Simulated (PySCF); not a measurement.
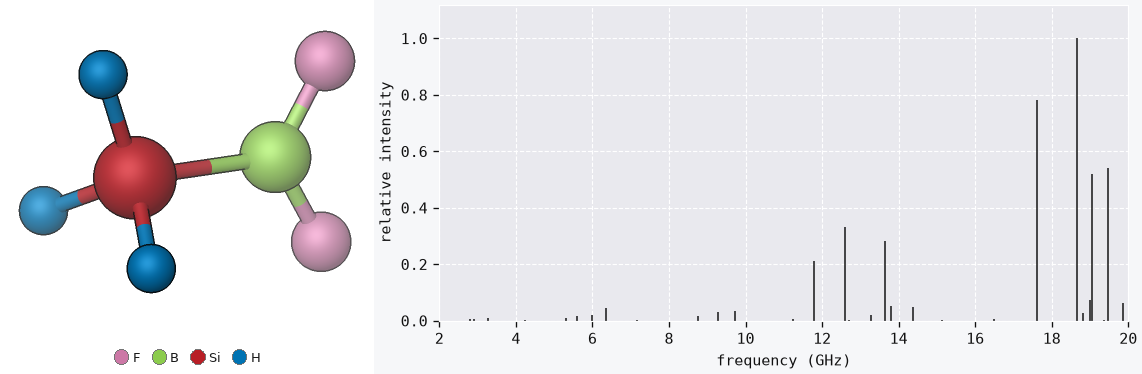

BSiH₃F₂, SMILES FB(F)[SiH3]. Simulated rotational absorption lines between 2 and 20 GHz at 10 K: rigid rotor with the equilibrium constants and dipole of one optimised conformer (PBE0-D3(BJ)/def2-SVP, PySCF), commonest isotopes; no centrifugal distortion, hyperfine structure, internal rotation or nuclear-spin weights; lines within 1 MHz of each other are summed.

What are the rotational constants, and what kind of rotor is it?

Rotational constants A, B, C = 9.419, 3.644, 2.711 GHz; Ray's κ = −0.72, an asymmetric top on the prolate side.

Assign the strongest lines, as J(Ka,Kc).

| GHz | upper | lower | type | relative intensity |
| --- | --- | --- | --- | --- |
| 18.66 | 3(0,3) | 2(0,2) | a | 1.00 |
| 17.60 | 3(1,3) | 2(1,2) | a | 0.78 |
| 19.47 | 3(2,1) | 2(2,0) | a | 0.54 |
| 19.06 | 3(2,2) | 2(2,1) | a | 0.52 |
| 12.61 | 2(0,2) | 1(0,1) | a | 0.33 |
| 13.64 | 2(1,1) | 1(1,0) | a | 0.28 |
| 11.78 | 2(1,2) | 1(1,1) | a | 0.21 |
| 19.01 | 6(1,5) | 6(1,6) | a | 0.07 |

Note: coarse grid, loose stop and no frequency check, small forces are noise and the end may be a saddle.

The PBE0-D3(BJ)/def2-SVP geometry optimisation behind this (7 atoms in its input) took 19 s (wall time) on one thread of Arm Neoverse N1, with a peak memory of 0.32 GiB. The host was shared with other jobs, which can slow a run.
